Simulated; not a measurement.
## C$_{3}$H$_{5}$Si (charge +1): molecular dynamics (part 1 of 4)

System: C$_{3}$H$_{5}$Si, charge +1.
Method: UKS PBE-D4/def2-SVP.

It belongs to a series of runs on one base structure; here: dynamics from the highest image of the converged band.

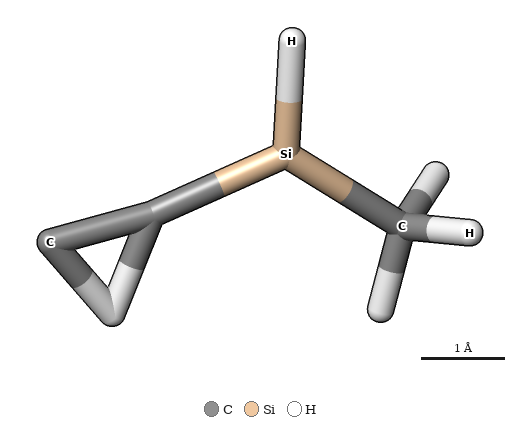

The input geometry (stick view, seen at a tilt). Bond lengths as drawn: C–C 1.29 Å, C–H 1.11 to 1.35 Å, C–Si 1.80 to 1.83 Å and H–Si 1.49 Å.

**The input**
```yaml
crystal:
  periodic: [false, false, false]
  atoms:
    - { symbol: C, position_ang: [0.569939, 1.930096, -2.18471] }
    - { symbol: C, position_ang: [0.489659, 1.150244, -1.154729] }
    - { symbol: Si, position_ang: [0.638336, 0.198801, 0.360276] }
    - { symbol: C, position_ang: [-0.598581, -1.041721, 0.884577] }
    - { symbol: H, position_ang: [-0.446831, 1.156151, -2.120785] }
    - { symbol: H, position_ang: [1.865005, 0.528539, 1.138999] }
    - { symbol: H, position_ang: [-1.426277, -1.160018, 0.158881] }
    - { symbol: H, position_ang: [-0.084739, -2.018446, 1.039151] }
    - { symbol: H, position_ang: [-1.006511, -0.743646, 1.878331] }
total_charge: 1
magnetization:
  spin_polarized: true
basis:
  gaussian: { orbitals: def2-SVP }
hamiltonian:
  xc: pbe
  dispersion: d4
md:
  timestep: 0.5
  n_steps: 200
  ensemble: nve
  temperature: 100.0
  initial_velocities: maxwell_boltzmann
  seed: 12672
```

Run as:
```bash
dft run input.yaml --threads 2 --pin off --max-ram 3072MiB --backend cpu --events-out ev --progress --plain --runs-dir out
```

**Log**
```
Engine: dft, x86_64-unknown-linux-gnu
Functional definition: PBE
  parameter kappa = 0.804
  parameter beta = 0.06672455060314922
  exchange = pbe_x(kappa = kappa, mu = beta*pi^2/3)
  correlation = pbe_c(beta = beta)
960 factors; their error is unknown
mean field evaluation 1: about -11028.2273 eV, gradient 5.5e1 eV
mean field evaluation 2: about -10992.6214 eV, gradient 8.4e1 eV
mean field evaluation 4: about -11043.4428 eV, gradient 1.5e1 eV
mean field evaluation 8: about -11044.6054 eV, gradient 1.0e-1 eV
mean field evaluation 16: about -11044.5467 eV, gradient 9.1e-4 eV
mean field -11044.54669272 eV, -405.8796046947 hartree, gradient 1.6e-5 eV, S^2 0.000000; 0 other end points of the search recorded, 0 dependent functions left out
the calculation of the forces begins
reference -11044.54672497 eV, -405.8796058800 hartree; 18, 18 occupied and 67, 67 virtual orbitals, 960 factors
md step     0: t =     0.00 fs  T =   100.0 K  F+E_penalty+E_count = -11044.69239916 eV  E_kin = 0.090482 eV  conserved = -11044.60191716 eV  (32 SCF iters)
these checks for a lower state are left out or cut short: starts, cluster_reference, orbital_swaps, neighbouring_geometries, increment
960 factors; their error is unknown
mean field -11044.54531899 eV, -405.8795542113 hartree, gradient 8.8e-6 eV, S^2 0.000000; 0 other end points of the search recorded, 0 dependent functions left out
the calculation of the forces begins
reference -11044.54535129 eV, -405.8795553984 hartree; 18, 18 occupied and 67, 67 virtual orbitals, 960 factors
md step     1: t =     0.50 fs  T =    98.4 K  F+E_penalty+E_count = -11044.69097113 eV  E_kin = 0.089070 eV  conserved = -11044.60190137 eV  (36 SCF iters)
[... from here on the SCF iterations and repeated set-up lines of each step are left out, up to the last step ...]
md step     2: t =     1.00 fs  T =    94.2 K  F+E_penalty+E_count = -11044.68713460 eV  E_kin = 0.085277 eV  conserved = -11044.60185725 eV  (36 SCF iters)
md step     3: t =     1.50 fs  T =    88.2 K  F+E_penalty+E_count = -11044.68159089 eV  E_kin = 0.079795 eV  conserved = -11044.60179605 eV  (34 SCF iters)
md step     4: t =     2.00 fs  T =    81.3 K  F+E_penalty+E_count = -11044.67531131 eV  E_kin = 0.073579 eV  conserved = -11044.60173270 eV  (35 SCF iters)
md step     5: t =     2.50 fs  T =    74.7 K  F+E_penalty+E_count = -11044.66930929 eV  E_kin = 0.067630 eV  conserved = -11044.60167958 eV  (27 SCF iters)
md step     6: t =     3.00 fs  T =    69.4 K  F+E_penalty+E_count = -11044.66442942 eV  E_kin = 0.062782 eV  conserved = -11044.60164712 eV  (27 SCF iters)
md step     7: t =     3.50 fs  T =    65.8 K  F+E_penalty+E_count = -11044.66118750 eV  E_kin = 0.059548 eV  conserved = -11044.60163987 eV  (28 SCF iters)
md step     8: t =     4.00 fs  T =    64.1 K  F+E_penalty+E_count = -11044.65969881 eV  E_kin = 0.058043 eV  conserved = -11044.60165626 eV  (29 SCF iters)
md step     9: t =     4.50 fs  T =    64.1 K  F+E_penalty+E_count = -11044.65970285 eV  E_kin = 0.058014 eV  conserved = -11044.60168924 eV  (29 SCF iters)
md step    10: t =     5.00 fs  T =    65.2 K  F+E_penalty+E_count = -11044.66067721 eV  E_kin = 0.058950 eV  conserved = -11044.60172754 eV  (36 SCF iters)
md step    11: t =     5.50 fs  T =    66.6 K  F+E_penalty+E_count = -11044.66201649 eV  E_kin = 0.060258 eV  conserved = -11044.60175852 eV  (36 SCF iters)
md step    12: t =     6.00 fs  T =    67.9 K  F+E_penalty+E_count = -11044.66323305 eV  E_kin = 0.061463 eV  conserved = -11044.60177052 eV  (36 SCF iters)
md step    13: t =     6.50 fs  T =    68.9 K  F+E_penalty+E_count = -11044.66413209 eV  E_kin = 0.062373 eV  conserved = -11044.60175872 eV  (37 SCF iters)
md step    14: t =     7.00 fs  T =    69.8 K  F+E_penalty+E_count = -11044.66490013 eV  E_kin = 0.063176 eV  conserved = -11044.60172396 eV  (35 SCF iters)
md step    15: t =     7.50 fs  T =    71.2 K  F+E_penalty+E_count = -11044.66608479 eV  E_kin = 0.064410 eV  conserved = -11044.60167474 eV  (35 SCF iters)
md step    16: t =     8.00 fs  T =    73.9 K  F+E_penalty+E_count = -11044.66845966 eV  E_kin = 0.066836 eV  conserved = -11044.60162410 eV  (33 SCF iters)
md step    17: t =     8.50 fs  T =    78.7 K  F+E_penalty+E_count = -11044.67282105 eV  E_kin = 0.071236 eV  conserved = -11044.60158478 eV  (33 SCF iters)
md step    18: t =     9.00 fs  T =    86.5 K  F+E_penalty+E_count = -11044.67979183 eV  E_kin = 0.078228 eV  conserved = -11044.60156396 eV  (33 SCF iters)
md step    19: t =     9.50 fs  T =    97.4 K  F+E_penalty+E_count = -11044.68971049 eV  E_kin = 0.088150 eV  conserved = -11044.60156020 eV  (34 SCF iters)
md step    20: t =    10.00 fs  T =   111.7 K  F+E_penalty+E_count = -11044.70265088 eV  E_kin = 0.101087 eV  conserved = -11044.60156437 eV  (34 SCF iters)
md step    21: t =    10.50 fs  T =   129.3 K  F+E_penalty+E_count = -11044.71856301 eV  E_kin = 0.117000 eV  conserved = -11044.60156347 eV  (33 SCF iters)
md step    22: t =    11.00 fs  T =   150.2 K  F+E_penalty+E_count = -11044.73747701 eV  E_kin = 0.135931 eV  conserved = -11044.60154566 eV  (34 SCF iters)
md step    23: t =    11.50 fs  T =   174.8 K  F+E_penalty+E_count = -11044.75969223 eV  E_kin = 0.158188 eV  conserved = -11044.60150435 eV  (34 SCF iters)
md step    24: t =    12.00 fs  T =   203.8 K  F+E_penalty+E_count = -11044.78588701 eV  E_kin = 0.184447 eV  conserved = -11044.60144000 eV  (34 SCF iters)
md step    25: t =    12.50 fs  T =   238.5 K  F+E_penalty+E_count = -11044.81711987 eV  E_kin = 0.215760 eV  conserved = -11044.60135983 eV  (34 SCF iters)
md step    26: t =    13.00 fs  T =   280.1 K  F+E_penalty+E_count = -11044.85472781 eV  E_kin = 0.253452 eV  conserved = -11044.60127544 eV  (34 SCF iters)
md step    27: t =    13.50 fs  T =   330.4 K  F+E_penalty+E_count = -11044.90015295 eV  E_kin = 0.298952 eV  conserved = -11044.60120080 eV  (34 SCF iters)
md step    28: t =    14.00 fs  T =   390.8 K  F+E_penalty+E_count = -11044.95473442 eV  E_kin = 0.353585 eV  conserved = -11044.60114979 eV  (33 SCF iters)
md step    29: t =    14.50 fs  T =   462.4 K  F+E_penalty+E_count = -11045.01950341 eV  E_kin = 0.418369 eV  conserved = -11044.60113420 eV  (34 SCF iters, 3 dispersion substeps)
md step    30: t =    15.00 fs  T =   545.8 K  F+E_penalty+E_count = -11045.09501249 eV  E_kin = 0.493851 eV  conserved = -11044.60116193 eV  (35 SCF iters, 3 dispersion substeps)
md step    31: t =    15.50 fs  T =   641.0 K  F+E_penalty+E_count = -11045.18122435 eV  E_kin = 0.579988 eV  conserved = -11044.60123673 eV  (34 SCF iters, 3 dispersion substeps)
md step    32: t =    16.00 fs  T =   747.2 K  F+E_penalty+E_count = -11045.27747340 eV  E_kin = 0.676117 eV  conserved = -11044.60135647 eV  (34 SCF iters, 3 dispersion substeps)
md step    33: t =    16.50 fs  T =   863.2 K  F+E_penalty+E_count = -11045.38251118 eV  E_kin = 0.780996 eV  conserved = -11044.60151485 eV  (33 SCF iters, 3 dispersion substeps)
md step    34: t =    17.00 fs  T =   986.8 K  F+E_penalty+E_count = -11045.49462198 eV  E_kin = 0.892921 eV  conserved = -11044.60170069 eV  (34 SCF iters, 3 dispersion substeps)
md step    35: t =    17.50 fs  T =  1116.1 K  F+E_penalty+E_count = -11045.61178980 eV  E_kin = 1.009885 eV  conserved = -11044.60190456 eV  (33 SCF iters, 3 dispersion substeps)
md step    36: t =    18.00 fs  T =  1248.6 K  F+E_penalty+E_count = -11045.73185637 eV  E_kin = 1.129737 eV  conserved = -11044.60211985 eV  (33 SCF iters, 3 dispersion substeps)
md step    37: t =    18.50 fs  T =  1381.8 K  F+E_penalty+E_count = -11045.85263094 eV  E_kin = 1.250286 eV  conserved = -11044.60234470 eV  (33 SCF iters, 3 dispersion substeps)
md step    38: t =    19.00 fs  T =  1513.4 K  F+E_penalty+E_count = -11045.97192490 eV  E_kin = 1.369344 eV  conserved = -11044.60258130 eV  (33 SCF iters, 3 dispersion substeps)
md step    39: t =    19.50 fs  T =  1640.9 K  F+E_penalty+E_count = -11046.08752008 eV  E_kin = 1.484688 eV  conserved = -11044.60283164 eV  (33 SCF iters, 3 dispersion substeps)
md step    40: t =    20.00 fs  T =  1761.7 K  F+E_penalty+E_count = -11046.19713118 eV  E_kin = 1.594039 eV  conserved = -11044.60309173 eV  (34 SCF iters, 3 dispersion substeps)
md step    41: t =    20.50 fs  T =  1873.4 K  F+E_penalty+E_count = -11046.29843846 eV  E_kin = 1.695088 eV  conserved = -11044.60335049 eV  (33 SCF iters, 3 dispersion substeps)
md step    42: t =    21.00 fs  T =  1973.5 K  F+E_penalty+E_count = -11046.38922250 eV  E_kin = 1.785635 eV  conserved = -11044.60358759 eV  (32 SCF iters, 3 dispersion substeps)
md step    43: t =    21.50 fs  T =  2059.9 K  F+E_penalty+E_count = -11046.46761347 eV  E_kin = 1.863832 eV  conserved = -11044.60378193 eV  (32 SCF iters, 3 dispersion substeps)
md step    44: t =    22.00 fs  T =  2131.3 K  F+E_penalty+E_count = -11046.53237167 eV  E_kin = 1.928456 eV  conserved = -11044.60391534 eV  (33 SCF iters, 3 dispersion substeps)
md step    45: t =    22.50 fs  T =  2187.3 K  F+E_penalty+E_count = -11046.58310875 eV  E_kin = 1.979129 eV  conserved = -11044.60397943 eV  (33 SCF iters, 3 dispersion substeps)
md step    46: t =    23.00 fs  T =  2228.5 K  F+E_penalty+E_count = -11046.62037485 eV  E_kin = 2.016398 eV  conserved = -11044.60397710 eV  (33 SCF iters, 3 dispersion substeps)
md step    47: t =    23.50 fs  T =  2256.4 K  F+E_penalty+E_count = -11046.64557165 eV  E_kin = 2.041647 eV  conserved = -11044.60392459 eV  (32 SCF iters, 3 dispersion substeps)
md step    48: t =    24.00 fs  T =  2273.2 K  F+E_penalty+E_count = -11046.66068638 eV  E_kin = 2.056843 eV  conserved = -11044.60384367 eV  (32 SCF iters, 3 dispersion substeps)
md step    49: t =    24.50 fs  T =  2281.3 K  F+E_penalty+E_count = -11046.66792748 eV  E_kin = 2.064169 eV  conserved = -11044.60375853 eV  (32 SCF iters, 3 dispersion substeps)
md step    50: t =    25.00 fs  T =  2282.9 K  F+E_penalty+E_count = -11046.66933252 eV  E_kin = 2.065643 eV  conserved = -11044.60368959 eV  (32 SCF iters, 3 dispersion substeps)
md step    51: t =    25.50 fs  T =  2279.8 K  F+E_penalty+E_count = -11046.66642820 eV  E_kin = 2.062777 eV  conserved = -11044.60365138 eV  (32 SCF iters, 3 dispersion substeps)
md step    52: t =    26.00 fs  T =  2272.6 K  F+E_penalty+E_count = -11046.65998449 eV  E_kin = 2.056332 eV  conserved = -11044.60365291 eV  (33 SCF iters, 3 dispersion substeps)
md step    53: t =    26.50 fs  T =  2261.4 K  F+E_penalty+E_count = -11046.64987741 eV  E_kin = 2.046181 eV  conserved = -11044.60369652 eV  (32 SCF iters, 3 dispersion substeps)
md step    54: t =    27.00 fs  T =  2245.0 K  F+E_penalty+E_count = -11046.63508664 eV  E_kin = 2.031315 eV  conserved = -11044.60377166 eV  (33 SCF iters, 3 dispersion substeps)
md step    55: t =    27.50 fs  T =  2221.4 K  F+E_penalty+E_count = -11046.61386980 eV  E_kin = 2.010011 eV  conserved = -11044.60385840 eV  (33 SCF iters, 3 dispersion substeps)
md step    56: t =    28.00 fs  T =  2188.5 K  F+E_penalty+E_count = -11046.58408655 eV  E_kin = 1.980155 eV  conserved = -11044.60393111 eV  (33 SCF iters, 3 dispersion substeps)
md step    57: t =    28.50 fs  T =  2143.7 K  F+E_penalty+E_count = -11046.54360870 eV  E_kin = 1.939645 eV  conserved = -11044.60396324 eV  (34 SCF iters, 3 dispersion substeps)
md step    58: t =    29.00 fs  T =  2085.3 K  F+E_penalty+E_count = -11046.49073451 eV  E_kin = 1.886799 eV  conserved = -11044.60393538 eV  (34 SCF iters, 3 dispersion substeps)
md step    59: t =    29.50 fs  T =  2012.2 K  F+E_penalty+E_count = -11046.42451612 eV  E_kin = 1.820680 eV  conserved = -11044.60383650 eV  (34 SCF iters, 3 dispersion substeps)
md step    60: t =    30.00 fs  T =  1924.4 K  F+E_penalty+E_count = -11046.34494488 eV  E_kin = 1.741276 eV  conserved = -11044.60366876 eV  (34 SCF iters, 3 dispersion substeps)
md step    61: t =    30.50 fs  T =  1823.0 K  F+E_penalty+E_count = -11046.25295279 eV  E_kin = 1.649508 eV  conserved = -11044.60344475 eV  (34 SCF iters, 3 dispersion substeps)
md step    62: t =    31.00 fs  T =  1709.8 K  F+E_penalty+E_count = -11046.15025649 eV  E_kin = 1.547072 eV  conserved = -11044.60318480 eV  (34 SCF iters, 3 dispersion substeps)
md step    63: t =    31.50 fs  T =  1587.3 K  F+E_penalty+E_count = -11046.03910255 eV  E_kin = 1.436193 eV  conserved = -11044.60290946 eV  (34 SCF iters, 3 dispersion substeps)
md step    64: t =    32.00 fs  T =  1458.2 K  F+E_penalty+E_count = -11045.92200499 eV  E_kin = 1.319371 eV  conserved = -11044.60263447 eV  (34 SCF iters, 3 dispersion substeps)
md step    65: t =    32.50 fs  T =  1325.3 K  F+E_penalty+E_count = -11045.80154990 eV  E_kin = 1.199182 eV  conserved = -11044.60236838 eV  (34 SCF iters, 3 dispersion substeps)
md step    66: t =    33.00 fs  T =  1191.6 K  F+E_penalty+E_count = -11045.68030236 eV  E_kin = 1.078187 eV  conserved = -11044.60211533 eV  (35 SCF iters, 3 dispersion substeps)
md step    67: t =    33.50 fs  T =  1059.8 K  F+E_penalty+E_count = -11045.56077859 eV  E_kin = 0.958901 eV  conserved = -11044.60187765 eV  (34 SCF iters, 3 dispersion substeps)
md step    68: t =    34.00 fs  T =   932.5 K  F+E_penalty+E_count = -11045.44542524 eV  E_kin = 0.843765 eV  conserved = -11044.60166004 eV  (35 SCF iters, 3 dispersion substeps)
md step    69: t =    34.50 fs  T =   812.4 K  F+E_penalty+E_count = -11045.33655512 eV  E_kin = 0.735084 eV  conserved = -11044.60147086 eV  (36 SCF iters, 3 dispersion substeps)
md step    70: t =    35.00 fs  T =   701.7 K  F+E_penalty+E_count = -11045.23622266 eV  E_kin = 0.634903 eV  conserved = -11044.60131985 eV  (36 SCF iters, 3 dispersion substeps)
md step    71: t =    35.50 fs  T =   602.2 K  F+E_penalty+E_count = -11045.14606700 eV  E_kin = 0.544853 eV  conserved = -11044.60121443 eV  (35 SCF iters, 3 dispersion substeps)
md step    72: t =    36.00 fs  T =   515.0 K  F+E_penalty+E_count = -11045.06717395 eV  E_kin = 0.466014 eV  conserved = -11044.60115964 eV  (35 SCF iters, 3 dispersion substeps)
md step    73: t =    36.50 fs  T =   440.8 K  F+E_penalty+E_count = -11044.99998837 eV  E_kin = 0.398834 eV  conserved = -11044.60115387 eV  (34 SCF iters, 3 dispersion substeps)
md step    74: t =    37.00 fs  T =   379.2 K  F+E_penalty+E_count = -11044.94430958 eV  E_kin = 0.343119 eV  conserved = -11044.60119021 eV  (34 SCF iters, 3 dispersion substeps)
md step    75: t =    37.50 fs  T =   329.5 K  F+E_penalty+E_count = -11044.89936782 eV  E_kin = 0.298110 eV  conserved = -11044.60125804 eV  (33 SCF iters, 3 dispersion substeps)
md step    76: t =    38.00 fs  T =   290.3 K  F+E_penalty+E_count = -11044.86396767 eV  E_kin = 0.262624 eV  conserved = -11044.60134355 eV  (34 SCF iters, 3 dispersion substeps)
md step    77: t =    38.50 fs  T =   260.0 K  F+E_penalty+E_count = -11044.83668020 eV  E_kin = 0.235247 eV  conserved = -11044.60143283 eV  (34 SCF iters, 3 dispersion substeps)
md step    78: t =    39.00 fs  T =   237.1 K  F+E_penalty+E_count = -11044.81605181 eV  E_kin = 0.214540 eV  conserved = -11044.60151223 eV  (34 SCF iters, 3 dispersion substeps)
md step    79: t =    39.50 fs  T =   220.2 K  F+E_penalty+E_count = -11044.80080407 eV  E_kin = 0.199233 eV  conserved = -11044.60157147 eV  (34 SCF iters, 3 dispersion substeps)
md step    80: t =    40.00 fs  T =   208.2 K  F+E_penalty+E_count = -11044.78998753 eV  E_kin = 0.188382 eV  conserved = -11044.60160530 eV  (35 SCF iters, 3 dispersion substeps)
md step    81: t =    40.50 fs  T =   200.5 K  F+E_penalty+E_count = -11044.78305944 eV  E_kin = 0.181445 eV  conserved = -11044.60161469 eV  (34 SCF iters, 3 dispersion substeps)
md step    82: t =    41.00 fs  T =   197.0 K  F+E_penalty+E_count = -11044.77986461 eV  E_kin = 0.178258 eV  conserved = -11044.60160686 eV  (35 SCF iters, 3 dispersion substeps)
md step    83: t =    41.50 fs  T =   197.7 K  F+E_penalty+E_count = -11044.78051964 eV  E_kin = 0.178926 eV  conserved = -11044.60159330 eV  (35 SCF iters, 3 dispersion substeps)
md step    84: t =    42.00 fs  T =   203.0 K  F+E_penalty+E_count = -11044.78523181 eV  E_kin = 0.183646 eV  conserved = -11044.60158620 eV  (34 SCF iters, 3 dispersion substeps)
md step    85: t =    42.50 fs  T =   212.8 K  F+E_penalty+E_count = -11044.79411132 eV  E_kin = 0.192518 eV  conserved = -11044.60159354 eV  (34 SCF iters, 3 dispersion substeps)
md step    86: t =    43.00 fs  T =   227.0 K  F+E_penalty+E_count = -11044.80704832 eV  E_kin = 0.205432 eV  conserved = -11044.60161610 eV  (34 SCF iters, 3 dispersion substeps)
md step    87: t =    43.50 fs  T =   245.4 K  F+E_penalty+E_count = -11044.82370514 eV  E_kin = 0.222059 eV  conserved = -11044.60164573 eV  (34 SCF iters, 3 dispersion substeps)
md step    88: t =    44.00 fs  T =   267.4 K  F+E_penalty+E_count = -11044.84363815 eV  E_kin = 0.241969 eV  conserved = -11044.60166956 eV  (35 SCF iters, 3 dispersion substeps)
md step    89: t =    44.50 fs  T =   292.7 K  F+E_penalty+E_count = -11044.86650414 eV  E_kin = 0.264831 eV  conserved = -11044.60167322 eV  (35 SCF iters, 3 dispersion substeps)
md step    90: t =    45.00 fs  T =   321.2 K  F+E_penalty+E_count = -11044.89228434 eV  E_kin = 0.290638 eV  conserved = -11044.60164661 eV  (35 SCF iters, 3 dispersion substeps)
md step    91: t =    45.50 fs  T =   353.5 K  F+E_penalty+E_count = -11044.92144602 eV  E_kin = 0.319859 eV  conserved = -11044.60158698 eV  (35 SCF iters, 3 dispersion substeps)
md step    92: t =    46.00 fs  T =   390.7 K  F+E_penalty+E_count = -11044.95499051 eV  E_kin = 0.353490 eV  conserved = -11044.60150055 eV  (34 SCF iters, 3 dispersion substeps)
md step    93: t =    46.50 fs  T =   434.3 K  F+E_penalty+E_count = -11044.99436663 eV  E_kin = 0.392967 eV  conserved = -11044.60139923 eV  (34 SCF iters, 3 dispersion substeps)
md step    94: t =    47.00 fs  T =   486.3 K  F+E_penalty+E_count = -11045.04127429 eV  E_kin = 0.439973 eV  conserved = -11044.60130163 eV  (34 SCF iters, 3 dispersion substeps)
md step    95: t =    47.50 fs  T =   548.3 K  F+E_penalty+E_count = -11045.09738480 eV  E_kin = 0.496157 eV  conserved = -11044.60122743 eV  (34 SCF iters, 3 dispersion substeps)
md step    96: t =    48.00 fs  T =   622.0 K  F+E_penalty+E_count = -11045.16403579 eV  E_kin = 0.562840 eV  conserved = -11044.60119548 eV  (35 SCF iters, 3 dispersion substeps)
md step    97: t =    48.50 fs  T =   708.1 K  F+E_penalty+E_count = -11045.24194411 eV  E_kin = 0.640723 eV  conserved = -11044.60122074 eV  (34 SCF iters, 3 dispersion substeps)
md step    98: t =    49.00 fs  T =   806.4 K  F+E_penalty+E_count = -11045.33098565 eV  E_kin = 0.729674 eV  conserved = -11044.60131183 eV  (34 SCF iters, 3 dispersion substeps)
md step    99: t =    49.50 fs  T =   915.8 K  F+E_penalty+E_count = -11045.43008379 eV  E_kin = 0.828615 eV  conserved = -11044.60146862 eV  (33 SCF iters, 3 dispersion substeps)
md step   100: t =    50.00 fs  T =  1034.0 K  F+E_penalty+E_count = -11045.53724047 eV  E_kin = 0.935559 eV  conserved = -11044.60168112 eV  (33 SCF iters, 3 dispersion substeps)
md step   101: t =    50.50 fs  T =  1158.0 K  F+E_penalty+E_count = -11045.64972293 eV  E_kin = 1.047793 eV  conserved = -11044.60193039 eV  (34 SCF iters, 3 dispersion substeps)
md step   102: t =    51.00 fs  T =  1284.4 K  F+E_penalty+E_count = -11045.76438461 eV  E_kin = 1.162193 eV  conserved = -11044.60219174 eV  (33 SCF iters, 3 dispersion substeps)
```

The PBE-D4/def2-SVP dynamics run behind this (9 atoms in its input) took 3.1 min on 2 threads of Intel Xeon 6975P-C (Granite Rapids), with a peak memory of 0.16 GiB. The host was shared, and the program was a development build.
